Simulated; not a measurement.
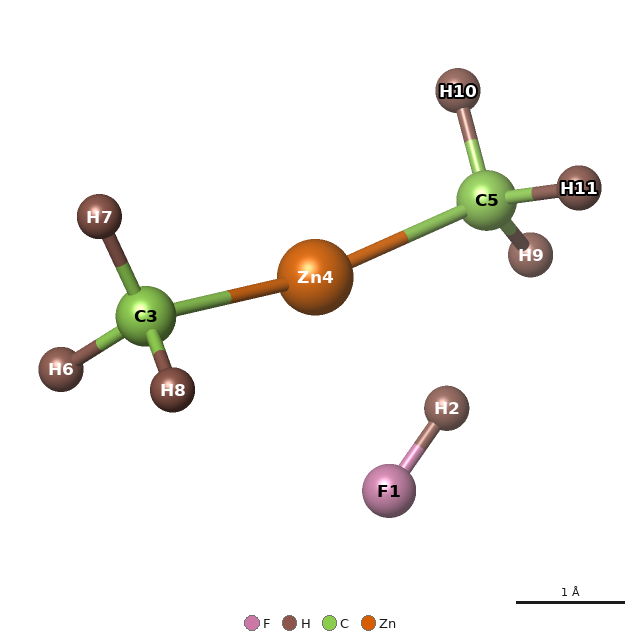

Atoms carry their numbers in the input. The geometry was computed by an optimisation with PBE-D4/def2-SVP. No frequency run is at hand to confirm it as a minimum.

Estimate the angles Zn4–C3–H6, Zn4–C3–H7, Zn4–C3–H8, C3–Zn4–C5, Zn4–C5–H9, Zn4–C5–H10, Zn4–C5–H11.

```json
{"angle": "Zn4–C3–H6", "degrees": "110.6"}
{"angle": "Zn4–C3–H7", "degrees": "112.1"}
{"angle": "Zn4–C3–H8", "degrees": "110.9"}
{"angle": "C3–Zn4–C5", "degrees": "169.3"}
{"angle": "Zn4–C5–H9", "degrees": "121.6"}
{"angle": "Zn4–C5–H10", "degrees": "106.9"}
{"angle": "Zn4–C5–H11", "degrees": "110.4"}
```

The calculation behind this (11 atoms in its input) took 20 s of wall time on one NVIDIA H100 GPU, with 2 threads (processor not recorded). The GPU was shared, so the time is rough. The program was a development build.
